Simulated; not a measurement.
**Geometry relaxation of Hf2O (part 1 of 2)**

Hf2O (Fm-3m, 3 atoms in the cell), computed with DFT, PBE, plane waves, PAW, Ueff = 2 eV on Hf d, no spin polarisation.

The structure was made by swapping elements on the sites of another compound; it need not be a known phase. Figures and captions count atoms from 1; the log counts them from 0 in places.

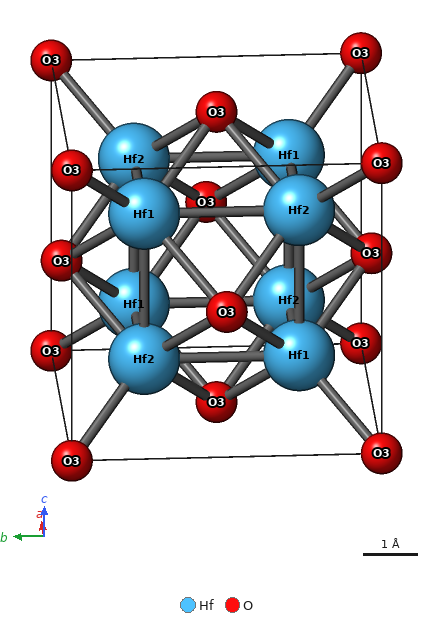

Figure 1. The input geometry (ball-and-stick view of the cell 4 times as large as that of the calculation, set on its symmetry axes, seen at an oblique angle; atoms are numbered from 1 in the order of the input).

Input
```yaml
crystal:
  lattice:
    - [0.0, 2.9007591188, 2.9007591188]
    - [2.9007591188, 0.0, 2.9007591188]
    - [2.9007591188, 2.9007591188, 0.0]
  atoms:
    - { symbol: Hf, position: [0.25, 0.25, 0.25] }
    - { symbol: Hf, position: [0.75, 0.75, 0.75] }
    - { symbol: O, position: [0.0, 0.0, 0.0] }
basis:
  ecutwfc: "18.4 Ry"
kpoints:
  mp_grid: { grid: [7, 7, 7] }
hamiltonian:
  xc: pbe
  hubbard: { sites: [{ species: Hf, l: d, u_eff: 2.0 }], double_counting: fll }
scf:
  occupations: { method: gaussian, width: 0.1 }
output:
  forces: true
  eigenvalues: true
  stress: true
relax:
  adjacent_minimum: "off"
  f_tol: 0.01
  max_steps: 80
  cell: { stress_tol: 0.05 }
```

Run as:
```bash
dft run input.yaml --threads 1 --pin off --max-ram 2560MiB --backend cpu --events-out ev --progress --plain --runs-dir out
```

What the program printed
```
Warning: basis.ecutwfc = 250.34475346308957 eV is below the records' recommended 420 eV, and the density's cutoff is lower with it unless basis.ecutrho_ratio is high enough to keep the records' density cutoff: compare with a run at a higher cutoff
The last accepted step is kept in [file] (removed where the run ends without a failure and the disk answers)
Hf: projections on atomic orbitals take those of the free atom [Kr 4d10] 4f14 5s2 5p6 5d2 6s2, of charge +0.00 (hamiltonian.pseudopotentials.projection_atoms); the dataset's partial waves leave at most 4.9e-5 of an orbital's norm unspanned inside its sphere
O: projections on atomic orbitals take those of the free atom [He] 2s2 2p4, of charge +0.00 (hamiltonian.pseudopotentials.projection_atoms); the dataset's partial waves leave at most 1.9e-8 of an orbital's norm unspanned inside its sphere
Engine: dft, aarch64-unknown-linux-gnu
Pseudopotentials: kind: paw
Pseudopotential: Hf, paw, valence charge 26, recommended cutoff 420 eV (normal), Hf.paw
Pseudopotential: O, paw, valence charge 6, recommended cutoff 420 eV (normal), O.paw
Functional definition: PBE
  parameter kappa = 0.804
  parameter beta = 0.06672455060314922
  exchange = pbe_x(kappa = kappa, mu = beta*pi^2/3)
  correlation = pbe_c(beta = beta)
Crystal: 3 atoms, lattice volume = 48.816 Å³
Basis set: ecut = 250.34475346308957 eV, 459 PW (Γ), exchange–correlation on 48×48×48 points (8 copies of the dense FFT grid, shifted against one another)
Bands: 35, of which v1, the nominal top of the filled ones, is band 29 counted from 1 (28 counted from 0)
Symmetry: 48 space group operations
Space group: Fm-3m (ITA 225), of the structure as read, at distance tolerance 3.7e-5 Å
k-points: 20 of 343
Non-local potential: Hf, projectors of the file, l = 0: 3, l = 1: 2, l = 2: 2, l = 3: 3
Non-local potential: O, projectors of the file, l = 0: 2, l = 1: 2, l = 2: 1
PAW form: soft (Blöchl's): semilocal exchange-correlation on the pseudo side does not see the compensation charge
PAW one-centre angular grid: Hf, 590 points (default); XC on 64 Gauss nodes
PAW one-centre angular grid: O, 110 points (default); XC on 64 Gauss nodes
Initial density: superposition of atomic densities (chi_scale 0.1, normalization cell, long waves kept (reshape's long-wave potential 0.00 eV rms))
Initial wavefunctions: pseudopotential atomic-orbital guess
Functional: x = pbe(κ = 0.804, μ = 0.2195149727645171), c = pbe(β = 0.06672455060314922)
SCF iter   1: F=—  HF=-32006.306752 eV  |F-HF|=—  |Δ(HF+E_count)|=         —  Δρ=2.25e-1  dr2=2.75e1  ethr=3.10e-3  ⟨swp⟩=3.8  Hψ=2089  notcnv=0
preconditioner: auto → none  [insulator: Δε(μ)=0.215 eV  Ē_g=17.877 eV  σ=0.100 eV  W_gap=0.83  n_scr=14 (ndim 8)  ℏωp=39.1 eV  f_vac=0.000  D(μ)=0.80/eV (n_scr^D=0)  ε∞_Penn≈5.8]
SCF iter   2: F=—  HF=-32009.924934 eV  |F-HF|=—  |Δ(HF+E_count)|=    3.62e0  Δρ=2.46e-1  dr2=2.93e1  ethr=3.10e-3  ⟨swp⟩=4.0  Hψ=2051  notcnv=0  defer=29
SCF iter   3: F=—  HF=-32001.587652 eV  |F-HF|=—  |Δ(HF+E_count)|=    8.34e0  Δρ=4.42e-2  dr2=1.01e0  ethr=3.10e-3  ⟨swp⟩=3.2  Hψ=1554  notcnv=0  defer=27
SCF iter   4: F=—  HF=-32001.784982 eV  |F-HF|=—  |Δ(HF+E_count)|=   1.97e-1  Δρ=4.95e-2  dr2=1.59e0  ethr=1.73e-3  ⟨swp⟩=2.3  Hψ=1383  notcnv=0  defer=28
SCF iter   5: F=—  HF=-32001.546087 eV  |F-HF|=—  |Δ(HF+E_count)|=   2.39e-1  Δρ=2.28e-2  dr2=3.39e-1  ethr=1.73e-3  ⟨swp⟩=2.0  Hψ=936  notcnv=0  defer=26
SCF iter   6: F=—  HF=-32001.486991 eV  |F-HF|=—  |Δ(HF+E_count)|=   5.91e-2  Δρ=8.52e-3  dr2=5.43e-2  ethr=5.84e-4  ⟨swp⟩=2.0  Hψ=824  notcnv=0  defer=26
SCF iter   7: F=—  HF=-32001.476919 eV  |F-HF|=—  |Δ(HF+E_count)|=   1.01e-2  Δρ=2.67e-3  dr2=5.50e-3  ethr=9.36e-5  ⟨swp⟩=1.1  Hψ=834  notcnv=0  defer=26
SCF iter   8: F=—  HF=-32001.475873 eV  |F-HF|=—  |Δ(HF+E_count)|=   1.05e-3  Δρ=9.73e-4  dr2=7.45e-4  ethr=9.48e-6  ⟨swp⟩=1.9  Hψ=756  notcnv=0  defer=26
SCF iter   9: F=—  HF=-32001.475711 eV  |F-HF|=—  |Δ(HF+E_count)|=   1.62e-4  Δρ=7.34e-5  dr2=3.73e-6  ethr=1.28e-6  ⟨swp⟩=2.0  Hψ=766  notcnv=0  defer=26
SCF iter  10: F=—  HF=-32001.475701 eV  |F-HF|=—  |Δ(HF+E_count)|=   9.83e-6  Δρ=1.82e-5  dr2=2.29e-7  ethr=6.42e-9  ⟨swp⟩=2.0  Hψ=1083  notcnv=0  defer=26
SCF iter  11: F=-32001.475701 eV  HF=-32001.475701 eV  |F-HF|=5.46e-9  |Δ(HF+E_count)|=   4.88e-8  Δρ=2.76e-6  dr2=4.48e-9  ethr=1.72e-10  ⟨swp⟩=8.2  Hψ=2436  notcnv=0
SCF 1 converged in 11 iterations: F = -32001.475701 eV  dr2 = 4.48e-9
  greatest PAW one-centre occupation: 0.998 electrons in one spin orbital (limit 2), on the Hf atom at site 1 (counted from 0), in its partial waves of l = 3
relax step   1: F+E_penalty+E_count = -32001.47570126 eV  Δ(F+E_penalty+E_count) = +0.000e0 eV  max|allowed force component| = 1.619e-17 eV/Å  Δτ_max = 0.0000 Å  P = +1.510 GPa  Ω = 48.816 Å³  (11 SCF iters, dr2 threshold 1.00e-7 eV, accepted)
Crystal: 3 atoms, lattice volume = 49.964 Å³
Initial density: handed on by an earlier stage of this run
Initial wavefunctions: those handed on with the density
iter 1 solved again at ethr=7.55e-6 eV; its pass at ethr=3.10e-3 eV (dr2=4.38e-3 eV) is discarded
SCF iter   1: F=—  HF=-32000.996978 eV  |F-HF|=—  |Δ(HF+E_count)|=         —  Δρ=2.80e-3  dr2=5.05e-3  ethr=7.55e-6  ⟨swp⟩=2.0  Hψ=3023  notcnv=0
preconditioner: auto → Kerker (q_TF=auto, 2.797 Å⁻¹)  [metal: Δε(μ)=0.050 eV  Ē_g=18.624 eV  σ=0.100 eV  W_gap=0.27  n_scr=14 (ndim 8)  ℏωp=38.6 eV  f_vac=0.000  D(μ)=1.35/eV (n_scr^D=14)]
SCF iter   2: F=—  HF=-32000.991687 eV  |F-HF|=—  |Δ(HF+E_count)|=   5.29e-3  Δρ=1.71e-3  dr2=8.64e-4  ethr=7.55e-6  ⟨swp⟩=2.0  Hψ=1281  notcnv=0
SCF iter   3: F=—  HF=-32000.991276 eV  |F-HF|=—  |Δ(HF+E_count)|=   4.10e-4  Δρ=8.30e-4  dr2=3.62e-4  ethr=1.49e-6  ⟨swp⟩=2.0  Hψ=1280  notcnv=0
SCF iter   4: F=—  HF=-32000.991205 eV  |F-HF|=—  |Δ(HF+E_count)|=   7.12e-5  Δρ=4.33e-4  dr2=5.44e-5  ethr=6.24e-7  ⟨swp⟩=2.0  Hψ=782  notcnv=0
SCF iter   5: F=—  HF=-32000.991188 eV  |F-HF|=—  |Δ(HF+E_count)|=   1.78e-5  Δρ=9.47e-5  dr2=4.74e-6  ethr=9.39e-8  ⟨swp⟩=2.0  Hψ=1083  notcnv=0
SCF iter   6: F=-32000.991188 eV  HF=-32000.991188 eV  |F-HF|=1.17e-7  |Δ(HF+E_count)|=   3.35e-7  Δρ=1.73e-5  dr2=2.53e-7  ethr=5.17e-10  ⟨swp⟩=2.6  Hψ=2662  notcnv=0
SCF 2 converged in 6 iterations: F = -32000.991188 eV  dr2 = 2.53e-7
relax step   2: F+E_penalty+E_count = -32000.99118774 eV  Δ(F+E_penalty+E_count) = +4.845e-1 eV  max|allowed force component| = 1.557e-16 eV/Å  Δτ_max = 0.0000 Å  P = -7.822 GPa  Ω = 49.964 Å³  energy of the carried Pulay correction = -4.617e-1 eV  (6 SCF iters, dr2 threshold 3.00e-7 eV, rejected (line search))
Crystal: 3 atoms, lattice volume = 48.998 Å³
iter 1 solved again at ethr=6.05e-6 eV; its pass at ethr=3.10e-3 eV (dr2=3.51e-3 eV) is discarded
SCF iter   1: F=—  HF=-32001.406714 eV  |F-HF|=—  |Δ(HF+E_count)|=         —  Δρ=2.37e-3  dr2=3.50e-3  ethr=6.05e-6  ⟨swp⟩=1.6  Hψ=3057  notcnv=0
preconditioner: auto → none  [insulator: Δε(μ)=0.301 eV  Ē_g=18.786 eV  σ=0.100 eV  W_gap=0.58  n_scr=14 (ndim 8)  ℏωp=39.0 eV  f_vac=0.000  D(μ)=1.61/eV (n_scr^D=14)  ε∞_Penn≈5.3]
SCF iter   2: F=—  HF=-32001.403603 eV  |F-HF|=—  |Δ(HF+E_count)|=   3.11e-3  Δρ=3.23e-3  dr2=4.24e-3  ethr=6.03e-6  ⟨swp⟩=2.0  Hψ=1286  notcnv=0
SCF iter   3: F=—  HF=-32001.403149 eV  |F-HF|=—  |Δ(HF+E_count)|=   4.53e-4  Δρ=2.15e-3  dr2=2.58e-3  ethr=6.03e-6  ⟨swp⟩=2.0  Hψ=1111  notcnv=0
SCF iter   4: F=—  HF=-32001.402605 eV  |F-HF|=—  |Δ(HF+E_count)|=   5.45e-4  Δρ=4.04e-4  dr2=5.51e-5  ethr=4.45e-6  ⟨swp⟩=2.0  Hψ=789  notcnv=0
SCF iter   5: F=—  HF=-32001.402588 eV  |F-HF|=—  |Δ(HF+E_count)|=   1.67e-5  Δρ=7.71e-5  dr2=1.73e-6  ethr=9.50e-8  ⟨swp⟩=1.9  Hψ=754  notcnv=0
SCF iter   6: F=—  HF=-32001.402584 eV  |F-HF|=—  |Δ(HF+E_count)|=   3.73e-6  Δρ=8.09e-6  dr2=1.16e-8  ethr=2.98e-9  ⟨swp⟩=2.5  Hψ=1017  notcnv=0
SCF iter   7: F=—  HF=-32001.402584 eV  |F-HF|=—  |Δ(HF+E_count)|=   7.60e-9  Δρ=1.02e-6  dr2=2.69e-10  ethr=2.00e-11  ⟨swp⟩=2.0  Hψ=1280  notcnv=0
SCF iter   8: F=-32001.402584 eV  HF=-32001.402584 eV  |F-HF|=7.28e-12  |Δ(HF+E_count)|=  1.53e-10  Δρ=8.33e-8  dr2=1.63e-12  ethr=1.00e-12  ⟨swp⟩=5.1  Hψ=2933  notcnv=0
SCF 3 converged in 8 iterations: F = -32001.402584 eV  dr2 = 1.63e-12
relax step   3: F+E_penalty+E_count = -32001.40258412 eV  Δ(F+E_penalty+E_count) = +7.312e-2 eV  max|allowed force component| = 8.018e-17 eV/Å  Δτ_max = 0.0000 Å  P = +0.010 GPa  Ω = 48.998 Å³  energy of the carried Pulay correction = -7.398e-2 eV  (8 SCF iters, accepted)
Initial wavefunctions: pseudopotential atomic-orbital guess (no wavefunctions were taken with the density)
iter 1 solved again at ethr=9.14e-8 eV; its pass at ethr=3.10e-3 eV (dr2=5.30e-5 eV) is discarded
SCF iter   1: F=—  HF=-32001.457115 eV  |F-HF|=—  |Δ(HF+E_count)|=         —  Δρ=4.35e-4  dr2=4.85e-5  ethr=9.14e-8  ⟨swp⟩=3.0  Hψ=3670  notcnv=0
preconditioner: auto → none  [insulator: Δε(μ)=0.279 eV  Ē_g=18.685 eV  σ=0.100 eV  W_gap=0.51  n_scr=14 (ndim 8)  ℏωp=39.0 eV  f_vac=0.000  D(μ)=1.56/eV (n_scr^D=14)  ε∞_Penn≈5.4]
SCF iter   2: F=—  HF=-32001.457058 eV  |F-HF|=—  |Δ(HF+E_count)|=   5.64e-5  Δρ=3.15e-4  dr2=5.38e-5  ethr=8.37e-8  ⟨swp⟩=2.0  Hψ=1285  notcnv=0
SCF iter   3: F=—  HF=-32001.457054 eV  |F-HF|=—  |Δ(HF+E_count)|=   4.28e-6  Δρ=3.01e-4  dr2=4.35e-5  ethr=8.37e-8  ⟨swp⟩=2.0  Hψ=1111  notcnv=0
SCF iter   4: F=—  HF=-32001.457053 eV  |F-HF|=—  |Δ(HF+E_count)|=   5.91e-7  Δρ=5.27e-5  dr2=1.02e-6  ethr=7.50e-8  ⟨swp⟩=2.0  Hψ=1100  notcnv=0
SCF iter   5: F=—  HF=-32001.457049 eV  |F-HF|=—  |Δ(HF+E_count)|=   4.08e-6  Δρ=7.98e-6  dr2=1.67e-8  ethr=1.76e-9  ⟨swp⟩=2.0  Hψ=817  notcnv=0
SCF iter   6: F=—  HF=-32001.457049 eV  |F-HF|=—  |Δ(HF+E_count)|=   1.45e-9  Δρ=8.04e-7  dr2=1.94e-10  ethr=2.87e-11  ⟨swp⟩=2.0  Hψ=1214  notcnv=0
SCF iter   7: F=-32001.457049 eV  HF=-32001.457049 eV  |F-HF|=1.09e-11  |Δ(HF+E_count)|=  1.09e-11  Δρ=1.44e-7  dr2=3.66e-12  ethr=1.00e-12  ⟨swp⟩=5.0  Hψ=2685  notcnv=0
SCF 4 converged in 7 iterations: F = -32001.457049 eV  dr2 = 3.66e-12
relax step   4: F+E_penalty+E_count = -32001.45704926 eV  Δ(F+E_penalty+E_count) = -5.447e-2 eV  max|allowed force component| = 9.252e-17 eV/Å  Δτ_max = 0.0000 Å  P = +1.117 GPa  Ω = 48.998 Å³  stress off target by 1.12e0 GPa  SCF on the basis re-selected at this cell (its energy is not comparable with the rows above)  (7 SCF iters)
basis re-selected at this cell: Δ(F+E_penalty+E_count) = -5.447e-2 eV, ΔP = +1.107 GPa vs the last step (what re-selecting the basis moved, of the pressure what is left beyond the Pulay correction that the steps carried, after the strain that the cell walked since its last selection, with what the two solves' SCF thresholds leave and, on support functions, any second-order correction that the steps lacked; it is no measure of the basis error at this ecutwfc). This SCF's stress stands 1.12e0 GPa from its target on what of the cell is left free (relax.cell.stress_tol is 5.00e-2 GPa) and its largest allowed force component is 9.25e-17 eV/Å (relax.f_tol is 1.00e-2 eV/Å): not within both, so this SCF does not close the relaxation
Crystal: 3 atoms, lattice volume = 49.135 Å³
iter 1 solved again at ethr=1.20e-7 eV; its pass at ethr=3.10e-3 eV (dr2=6.94e-5 eV) is discarded
SCF iter   1: F=—  HF=-32001.402187 eV  |F-HF|=—  |Δ(HF+E_count)|=         —  Δρ=3.36e-4  dr2=7.23e-5  ethr=1.20e-7  ⟨swp⟩=2.0  Hψ=2939  notcnv=0
preconditioner: auto → none  [insulator: Δε(μ)=0.272 eV  Ē_g=18.666 eV  σ=0.100 eV  W_gap=0.50  n_scr=14 (ndim 8)  ℏωp=38.9 eV  f_vac=0.000  D(μ)=1.54/eV (n_scr^D=14)  ε∞_Penn≈5.3]
SCF iter   2: F=—  HF=-32001.402126 eV  |F-HF|=—  |Δ(HF+E_count)|=   6.02e-5  Δρ=4.71e-4  dr2=9.15e-5  ethr=1.20e-7  ⟨swp⟩=2.0  Hψ=1286  notcnv=0
SCF iter   3: F=—  HF=-32001.402116 eV  |F-HF|=—  |Δ(HF+E_count)|=   1.05e-5  Δρ=2.99e-4  dr2=5.02e-5  ethr=1.20e-7  ⟨swp⟩=2.0  Hψ=1113  notcnv=0
SCF iter   4: F=—  HF=-32001.402105 eV  |F-HF|=—  |Δ(HF+E_count)|=   1.05e-5  Δρ=6.67e-5  dr2=1.99e-6  ethr=8.66e-8  ⟨swp⟩=2.0  Hψ=783  notcnv=0
SCF iter   5: F=-32001.402105 eV  HF=-32001.402105 eV  |F-HF|=4.12e-8  |Δ(HF+E_count)|=   5.53e-7  Δρ=1.32e-5  dr2=6.36e-8  ethr=5.17e-10  ⟨swp⟩=2.9  Hψ=2290  notcnv=0
SCF 5 converged in 5 iterations: F = -32001.402105 eV  dr2 = 6.36e-8
relax step   5: F+E_penalty+E_count = -32001.40210481 eV  Δ(F+E_penalty+E_count) = +5.494e-2 eV  max|allowed force component| = 6.168e-17 eV/Å  Δτ_max = 0.0000 Å  P = +0.418 GPa  Ω = 49.135 Å³  energy of the carried Pulay correction = -5.560e-2 eV  (5 SCF iters, dr2 threshold 3.00e-7 eV, accepted)
Crystal: 3 atoms, lattice volume = 49.216 Å³
iter 1 solved again at ethr=4.59e-8 eV; its pass at ethr=3.10e-3 eV (dr2=2.66e-5 eV) is discarded
SCF iter   1: F=—  HF=-32001.368797 eV  |F-HF|=—  |Δ(HF+E_count)|=         —  Δρ=2.08e-4  dr2=2.77e-5  ethr=4.59e-8  ⟨swp⟩=2.0  Hψ=2934  notcnv=0
preconditioner: auto → none  [insulator: Δε(μ)=0.270 eV  Ē_g=18.676 eV  σ=0.100 eV  W_gap=0.50  n_scr=14 (ndim 8)  ℏωp=38.9 eV  f_vac=0.000  D(μ)=1.53/eV (n_scr^D=14)  ε∞_Penn≈5.3]
SCF iter   2: F=—  HF=-32001.368775 eV  |F-HF|=—  |Δ(HF+E_count)|=   2.20e-5  Δρ=2.94e-4  dr2=3.58e-5  ethr=4.59e-8  ⟨swp⟩=2.0  Hψ=1286  notcnv=0
SCF iter   3: F=—  HF=-32001.368771 eV  |F-HF|=—  |Δ(HF+E_count)|=   4.19e-6  Δρ=1.84e-4  dr2=1.89e-5  ethr=4.59e-8  ⟨swp⟩=2.0  Hψ=1113  notcnv=0
SCF iter   4: F=—  HF=-32001.368767 eV  |F-HF|=—  |Δ(HF+E_count)|=   3.92e-6  Δρ=4.37e-5  dr2=8.92e-7  ethr=3.26e-8  ⟨swp⟩=2.0  Hψ=780  notcnv=0
SCF iter   5: F=-32001.368766 eV  HF=-32001.368766 eV  |F-HF|=2.12e-8  |Δ(HF+E_count)|=   2.36e-7  Δρ=8.90e-6  dr2=3.08e-8  ethr=5.17e-10  ⟨swp⟩=3.9  Hψ=1841  notcnv=0
SCF 6 converged in 5 iterations: F = -32001.368766 eV  dr2 = 3.08e-8
relax step   6: F+E_penalty+E_count = -32001.36876647 eV  Δ(F+E_penalty+E_count) = +3.334e-2 eV  max|allowed force component| = 1.234e-16 eV/Å  Δτ_max = 0.0000 Å  P = -0.001 GPa  Ω = 49.216 Å³  energy of the carried Pulay correction = -8.904e-2 eV  (5 SCF iters, dr2 threshold 3.00e-7 eV, accepted)
iter 1 solved again at ethr=2.59e-7 eV; its pass at ethr=3.10e-3 eV (dr2=1.50e-4 eV) is discarded
SCF iter   1: F=—  HF=-32001.459566 eV  |F-HF|=—  |Δ(HF+E_count)|=         —  Δρ=7.41e-4  dr2=1.51e-4  ethr=2.59e-7  ⟨swp⟩=3.0  Hψ=3617  notcnv=0
preconditioner: auto → none  [insulator: Δε(μ)=0.272 eV  Ē_g=18.684 eV  σ=0.100 eV  W_gap=0.53  n_scr=14 (ndim 8)  ℏωp=38.9 eV  f_vac=0.000  D(μ)=1.53/eV (n_scr^D=14)  ε∞_Penn≈5.3]
SCF iter   2: F=—  HF=-32001.459412 eV  |F-HF|=—  |Δ(HF+E_count)|=   1.54e-4  Δρ=5.80e-4  dr2=1.83e-4  ethr=2.59e-7  ⟨swp⟩=2.0  Hψ=1285  notcnv=0
SCF iter   3: F=—  HF=-32001.459386 eV  |F-HF|=—  |Δ(HF+E_count)|=   2.59e-5  Δρ=4.92e-4  dr2=1.16e-4  ethr=2.59e-7  ⟨swp⟩=2.0  Hψ=1111  notcnv=0
SCF iter   4: F=—  HF=-32001.459359 eV  |F-HF|=—  |Δ(HF+E_count)|=   2.71e-5  Δρ=7.83e-5  dr2=1.88e-6  ethr=2.00e-7  ⟨swp⟩=2.0  Hψ=1032  notcnv=0
SCF iter   5: F=—  HF=-32001.459366 eV  |F-HF|=—  |Δ(HF+E_count)|=   7.66e-6  Δρ=1.45e-5  dr2=4.66e-8  ethr=3.24e-9  ⟨swp⟩=2.0  Hψ=877  notcnv=0
SCF iter   6: F=—  HF=-32001.459366 eV  |F-HF|=—  |Δ(HF+E_count)|=  6.77e-10  Δρ=1.34e-6  dr2=3.95e-10  ethr=8.04e-11  ⟨swp⟩=2.0  Hψ=1134  notcnv=0
SCF iter   7: F=-32001.459366 eV  HF=-32001.459366 eV  |F-HF|=0.00e0  |Δ(HF+E_count)|=  1.09e-10  Δρ=1.85e-7  dr2=5.97e-12  ethr=1.00e-12  ⟨swp⟩=3.6  Hψ=3120  notcnv=0
SCF 7 converged in 7 iterations: F = -32001.459366 eV  dr2 = 5.97e-12
```

The run behind this (3 atoms in its input) took 28 s of wall time on one thread of Arm Neoverse N1, with a peak memory of 0.3 GiB. The host was shared with other jobs. The program was a development build.
